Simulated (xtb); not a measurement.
Run report: CH$_{4}$AlBrO, geometry relaxation (part 1 of 4)

System: CH$_{4}$AlBrO.
Method: GFN2-xTB (xtb 6.7.1 later snapshot).

The geometry comes from this level: PBE0-D4/def2-TZVP.

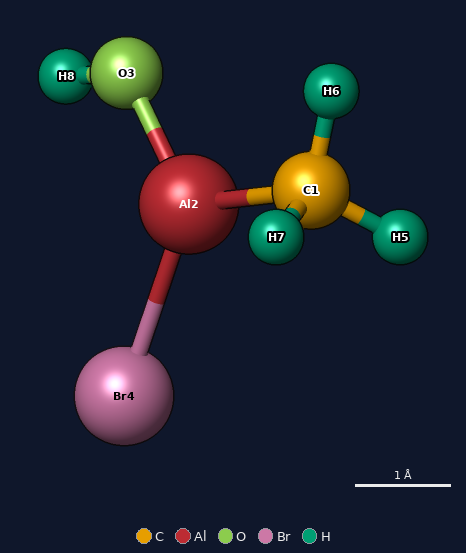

Fig. 1: The starting structure (ball-and-stick view, seen at a tilt; atoms are numbered from 1 in the order of the input). Sticks mark near contacts. Bond lengths as drawn: Al–Br 2.27 Å, Al–C 1.93 Å, Al–O 1.69 Å, C–H 1.09 Å and H–O 0.96 Å.

### Input (start.xyz)
```
8
start
C      0.04280     1.29770    -0.08440
Al    -0.08770    -0.62720    -0.12850
O      0.53070    -1.56720     1.13110
Br    -1.07150    -1.70200    -1.86390
H     -0.94960     1.75460    -0.12880
H      0.54170     1.64090     0.82410
H      0.60190     1.66820    -0.94800
H      0.48410    -2.52210     1.14280
```

Launched with:
```bash
xtb start.xyz --opt vtight --gfn 2 --parallel 1 | tee out.txt
```

### What the program printed
```
* xtb version 6.7.1
   ID    Z sym.   atoms
    1    6 C      1
    2   13 Al     2
    3    8 O      3
    4   35 Br     4
    5    1 H      5-8

           -------------------------------------------------
          |                Calculation Setup                |
           -------------------------------------------------

          program call               : xtb start.xyz --opt vtight --gfn 2 --parallel 1
          coordinate file            : start.xyz
          omp threads                :                     1

           -------------------------------------------------
          |                 G F N 2 - x T B                 |
           -------------------------------------------------

      * Hamiltonian:
        H0-scaling (s, p, d)           1.850000    2.230000    2.230000
        zeta-weighting                 0.500000
      * Dispersion:
        s8                             2.700000
        a1                             0.520000
        a2                             5.000000
        s9                             5.000000
      * Repulsion:
        kExp                           1.500000    1.000000
        rExp                           1.000000
      * Coulomb:
        alpha                          2.000000
        third order                    shell-resolved
        anisotropic                    true
        a3                             3.000000
        a5                             4.000000
        cn-shift                       1.200000
        cn-exp                         4.000000
        max-rad                        5.000000

          ...................................................
          :                      SETUP                      :
          :.................................................:
          :  # basis functions                  32          :
          :  # atomic orbitals                  30          :
          :  # shells                           14          :
          :  # electrons                        24          :
          :  max. iterations                   250          :
          :  Hamiltonian                  GFN2-xTB          :
          :  restarted?                      false          :
          :  GBSA solvation                  false          :
          :  PC potential                    false          :
          :  electronic temp.          300.0000000     K    :
          :  accuracy                    1.0000000          :
          :  -> integral cutoff          0.2500000E+02      :
          :  -> integral neglect         0.1000000E-07      :
          :  -> SCF convergence          0.1000000E-05 Eh   :
          :  -> wf. convergence          0.1000000E-03 e    :
          :  Broyden damping             0.4000000          :
          :  net charge                          0          :
          :  unpaired electrons                  0          :
          ...................................................

 iter      E             dE          RMSdq      gap      omega  full diag
   1    -13.5778991 -0.135779E+02  0.144E+01    5.08       0.0  T
   2    -13.6112032 -0.333041E-01  0.830E+00    4.60       1.0  T
   3    -13.6133670 -0.216375E-02  0.323E+00    4.57       1.0  T
   4    -13.6206668 -0.729988E-02  0.104E+00    4.54       1.0  T
   5    -13.6212407 -0.573879E-03  0.894E-01    4.59       1.0  T
   6    -13.6215759 -0.335159E-03  0.576E-01    4.59       1.0  T
   7    -13.6217132 -0.137365E-03  0.369E-01    4.58       1.0  T
   8    -13.6217893 -0.761173E-04  0.199E-01    4.61       1.0  T
   9    -13.6215576  0.231738E-03  0.210E-01    4.53       1.0  T
  10    -13.6218314 -0.273825E-03  0.514E-02    4.58       1.0  T
  11    -13.6218435 -0.120249E-04  0.354E-02    4.59       1.0  T
  12    -13.6218437 -0.231547E-06  0.125E-02    4.59       2.8  T
  13    -13.6218441 -0.446470E-06  0.232E-03    4.59      15.2  T
  14    -13.6218442 -0.282238E-07  0.113E-03    4.59      31.4  T
  15    -13.6218442 -0.605865E-08  0.444E-04    4.59      79.6  T
  16    -13.6218442 -0.723956E-09  0.272E-04    4.59     130.0  T

   *** convergence criteria satisfied after 16 iterations ***

         #    Occupation            Energy/Eh            Energy/eV
      -------------------------------------------------------------
         1        2.0000           -0.8272598             -22.5109
       ...           ...                  ...                  ...
         6        2.0000           -0.4874452             -13.2641
         7        2.0000           -0.4825338             -13.1304
         8        2.0000           -0.4803016             -13.0697
         9        2.0000           -0.4539064             -12.3514
        10        2.0000           -0.4254504             -11.5771
        11        2.0000           -0.4230365             -11.5114
        12        2.0000           -0.4100086             -11.1569 (HOMO)
        13                         -0.2412924              -6.5659 (LUMO)
        14                         -0.1582594              -4.3065
        15                         -0.0805921              -2.1930
        16                         -0.0515584              -1.4030
        17                         -0.0412420              -1.1223
       ...                                ...                  ...
        30                          1.6346347              44.4807
      -------------------------------------------------------------
                  HL-Gap            0.1687162 Eh            4.5910 eV
             Fermi-level           -0.3256505 Eh           -8.8614 eV

 SCC (total)                   0 d,  0 h,  0 min,  0.004 sec
 SCC setup                      ...        0 min,  0.000 sec (  1.454%)
 Dispersion                     ...        0 min,  0.000 sec (  0.623%)
 classical contributions        ...        0 min,  0.000 sec (  0.139%)
 integral evaluation            ...        0 min,  0.001 sec ( 12.388%)
 iterations                     ...        0 min,  0.003 sec ( 64.643%)
 molecular gradient             ...        0 min,  0.001 sec ( 19.290%)
 printout                       ...        0 min,  0.000 sec (  1.245%)

         :::::::::::::::::::::::::::::::::::::::::::::::::::::
         ::                     SUMMARY                     ::
         :::::::::::::::::::::::::::::::::::::::::::::::::::::
         :: total energy             -13.517217028172 Eh    ::
         :: gradient norm              0.031045429917 Eh/a0 ::
         :: HOMO-LUMO gap              4.591000926190 eV    ::
         ::.................................................::
         :: SCC energy               -13.621839306398 Eh    ::
         :: -> isotropic ES            0.063198088884 Eh    ::
         :: -> anisotropic ES          0.000014081355 Eh    ::
         :: -> anisotropic XC         -0.009773765753 Eh    ::
         :: -> dispersion             -0.003777787257 Eh    ::
         :: repulsion energy           0.104622278226 Eh    ::
         :: add. restraining           0.000000000000 Eh    ::
         :: total charge               0.000000000000 e     ::
         :::::::::::::::::::::::::::::::::::::::::::::::::::::

      -----------------------------------------------------------
     |                   =====================                   |
     |                        A N C O P T                        |
     |                   =====================                   |
     |               Approximate Normal Coordinate               |
     |                Rational Function Optimizer                |
      -----------------------------------------------------------

          ...................................................
          :                      SETUP                      :
          :.................................................:
          :   optimization level         verytight          :
          :   max. optcycles                   200          :
          :   ANC micro-cycles                  20          :
          :   degrees of freedom                18          :
          :.................................................:
          :   RF solver                   davidson          :
          :   write xtbopt.log                true          :
          :   linear?                        false          :
          :   energy convergence         0.1000000E-06 Eh   :
          :   grad. convergence          0.2000000E-03 Eh/α :
          :   maximum RF displ.          1.0000000          :
          :   Hlow (freq-cutoff)         0.1000000E-01      :
          :   Hmax (freq-cutoff)         5.0000000          :
          :   S6 in model hess.         20.0000000          :
          ...................................................

generating ANC from exact Hessian ...
Using Lindh-Hessian (1995)
 Shifting diagonal of input Hessian by    8.4395197672157592E-003
 Lowest  eigenvalues of input Hessian
    0.000000    0.000000    0.000000    0.000000    0.000000    0.000000
    0.010000    0.012428    0.016056    0.020051    0.024648    0.042663
    0.048051    0.061901    0.122673    0.123257    0.139877    0.200778
 Highest eigenvalues
    0.393006    0.831898    1.012039    1.049167    1.077085    1.583794

........................................................................
.............................. CYCLE    1 ..............................
........................................................................

 iter      E             dE          RMSdq      gap      omega  full diag
   1    -13.6218442 -0.136218E+02  0.469E-05    4.59       0.0  T
   2    -13.6218442 -0.511058E-11  0.344E-05    4.59    1029.1  T
   3    -13.6218442 -0.158629E-11  0.870E-06    4.59    4063.4  T
     SCC iter.                  ...        0 min,  0.001 sec
     gradient                   ...        0 min,  0.001 sec
 * total energy  :   -13.5172170 Eh     change       -0.4799841E-09 Eh
   gradient norm :     0.0310456 Eh/α   predicted     0.0000000E+00 (-100.00%)
   displ. norm   :     0.1453358 α      lambda       -0.2136917E-02
   maximum displ.:     0.1171034 α      in ANC's #8, #6, #12, ...

........................................................................
.............................. CYCLE    2 ..............................
........................................................................

 iter      E             dE          RMSdq      gap      omega  full diag
   1    -13.6213897 -0.136214E+02  0.642E-01    4.53       0.0  T
   2    -13.6213961 -0.644503E-05  0.464E-01    4.52       1.0  T
   3    -13.6213721  0.240219E-04  0.173E-01    4.52       1.0  T
   4    -13.6213975 -0.254111E-04  0.511E-02    4.51       1.0  T
   5    -13.6213988 -0.131408E-05  0.203E-02    4.52       1.7  T
   6    -13.6213990 -0.179431E-06  0.582E-03    4.52       6.1  T
   7    -13.6213990 -0.178551E-08  0.208E-03    4.52      17.0  T
   8    -13.6213990 -0.626081E-08  0.157E-03    4.52      22.5  T
   9    -13.6213990 -0.196058E-08  0.858E-04    4.52      41.2  T
  10    -13.6213990 -0.714648E-09  0.417E-04    4.52      84.7  T
     SCC iter.                  ...        0 min,  0.001 sec
     gradient                   ...        0 min,  0.001 sec
 * total energy  :   -13.5188112 Eh     change       -0.1594147E-02 Eh
   gradient norm :     0.0210885 Eh/α   predicted    -0.1091026E-02 ( -31.56%)
   displ. norm   :     0.1876668 α      lambda       -0.2339080E-02
   maximum displ.:     0.1073100 α      in ANC's #12, #8, #6, ...

........................................................................
.............................. CYCLE    3 ..............................
........................................................................

 iter      E             dE          RMSdq      gap      omega  full diag
   1    -13.6227696 -0.136228E+02  0.729E-01    4.47       0.0  T
   2    -13.6228035 -0.338881E-04  0.758E-01    4.45       1.0  T
   3    -13.6228336 -0.300834E-04  0.639E-01    4.45       1.0  T
   4    -13.6228465 -0.128964E-04  0.689E-02    4.45       1.0  T
   5    -13.6228506 -0.414693E-05  0.289E-02    4.46       1.2  T
   6    -13.6228510 -0.344287E-06  0.198E-02    4.46       1.8  T
   7    -13.6228511 -0.166858E-06  0.147E-02    4.46       2.4  T
   8    -13.6228512 -0.918280E-07  0.709E-03    4.46       5.0  T
   9    -13.6228513 -0.657849E-07  0.166E-03    4.46      21.3  T
  10    -13.6228513 -0.166021E-08  0.522E-04    4.46      67.7  T
  11    -13.6228513 -0.620197E-10  0.171E-04    4.46     207.2  T
     SCC iter.                  ...        0 min,  0.002 sec
     gradient                   ...        0 min,  0.001 sec
 * total energy  :   -13.5203903 Eh     change       -0.1579121E-02 Eh
   gradient norm :     0.0186445 Eh/α   predicted    -0.1210731E-02 ( -23.33%)
   displ. norm   :     0.2041970 α      lambda       -0.1876570E-02
   maximum displ.:     0.1320193 α      in ANC's #12, #8, #15, ...

........................................................................
.............................. CYCLE    4 ..............................
........................................................................

 iter      E             dE          RMSdq      gap      omega  full diag
   1    -13.6209928 -0.136210E+02  0.514E-01    4.32       0.0  T
   2    -13.6210486 -0.558656E-04  0.333E-01    4.32       1.0  T
   3    -13.6210530 -0.437877E-05  0.224E-01    4.33       1.0  T
   4    -13.6210558 -0.278337E-05  0.681E-02    4.32       1.0  T
   5    -13.6210587 -0.287272E-05  0.538E-02    4.33       1.0  T
   6    -13.6210619 -0.320124E-05  0.227E-02    4.33       1.6  T
   7    -13.6210620 -0.136229E-06  0.134E-02    4.33       2.6  T
   8    -13.6210621 -0.120845E-06  0.576E-03    4.33       6.1  T
   9    -13.6210622 -0.362882E-07  0.263E-03    4.33      13.5  T
  10    -13.6210622 -0.348814E-08  0.639E-04    4.33      55.3  T
  11    -13.6210622 -0.207796E-09  0.411E-04    4.33      86.0  T
     SCC iter.                  ...        0 min,  0.002 sec
     gradient                   ...        0 min,  0.001 sec
 * total energy  :   -13.5213790 Eh     change       -0.9887227E-03 Eh
   gradient norm :     0.0325515 Eh/α   predicted    -0.9774095E-03 (  -1.14%)
   displ. norm   :     0.1121662 α      lambda       -0.1207238E-02
   maximum displ.:     0.0654795 α      in ANC's #2, #12, #11, ...

........................................................................
.............................. CYCLE    5 ..............................
........................................................................

 iter      E             dE          RMSdq      gap      omega  full diag
   1    -13.6245830 -0.136246E+02  0.152E-01    4.34       0.0  T
   2    -13.6245960 -0.129798E-04  0.219E-01    4.33       1.0  T
   3    -13.6246067 -0.107153E-04  0.163E-01    4.34       1.0  T
   4    -13.6246104 -0.366652E-05  0.524E-02    4.34       1.0  T
   5    -13.6246126 -0.216769E-05  0.235E-02    4.34       1.5  T
   6    -13.6246129 -0.294364E-06  0.175E-02    4.34       2.0  T
   7    -13.6246130 -0.170185E-06  0.869E-03    4.34       4.1  T
   8    -13.6246131 -0.360838E-07  0.437E-03    4.34       8.1  T
   9    -13.6246131 -0.197866E-07  0.292E-03    4.34      12.1  T
  10    -13.6246131 -0.464303E-08  0.669E-04    4.34      52.9  T
  11    -13.6246131 -0.209877E-09  0.295E-04    4.34     119.7  T
     SCC iter.                  ...        0 min,  0.002 sec
     gradient                   ...        0 min,  0.001 sec
 * total energy  :   -13.5223806 Eh     change       -0.1001535E-02 Eh
   gradient norm :     0.0280930 Eh/α   predicted    -0.6112151E-03 ( -38.97%)
   displ. norm   :     0.2744594 α      lambda       -0.2485631E-02
   maximum displ.:     0.2056082 α      in ANC's #2, #12, #15, ...

........................................................................
.............................. CYCLE    6 ..............................
........................................................................
```

The xtb run behind this (8 atoms in its input) needed 0.07 s of wall time on one thread of Arm Neoverse V2. The host was shared with other jobs.
